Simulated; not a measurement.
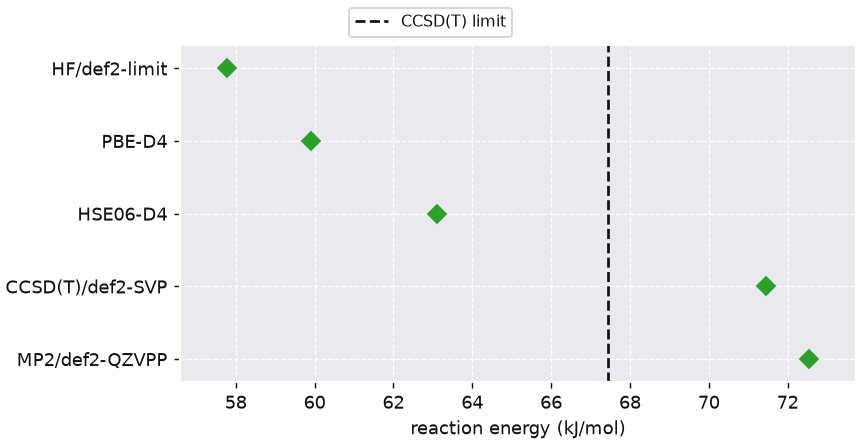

Electronic reaction energy of CH₅ClGeSe ([CH3][GeH]([Cl])[SeH]) + H₂Se ([SeH2]) → H₂Se₂ ([SeH][SeH]) + CH₅ClGe ([CH3][GeH2][Cl]) (SMILES in brackets) at several levels (functionals in def2-TZVPP unless a basis is named), isolated molecules at PBE0-D4 triple-zeta geometries, minima by their frequencies, no zero-point or thermal terms. The line is frozen-core CCSD(T) at the basis limit (MP2 extrapolated from triple and quadruple zeta, plus CCSD(T) less MP2 in a smaller set). The distance of CCSD(T)/def2-SVP and MP2/def2-QZVPP to the limit includes basis error.

**Which level comes closest to the line (CCSD(T) limit), and which misses most?**

Closest CCSD(T)/def2-SVP (71.4 kJ/mol), against 67.4 kJ/mol; farthest HF/def2-limit (57.8 kJ/mol).

**What do zero-point energy and temperature add?**

Zero-point change 4.4 kJ/mol; at 298.15 K and 1 bar the CCSD(T) limit plus thermal terms gives an enthalpy of reaction of 68.3 and a free energy of 68.4 kJ/mol (harmonic PBE0-D4 modes, ideal gas).

Note: no scalar relativity up to krypton; outer-core shells are correlated without core-valence functions, which makes the correlated values less sure.
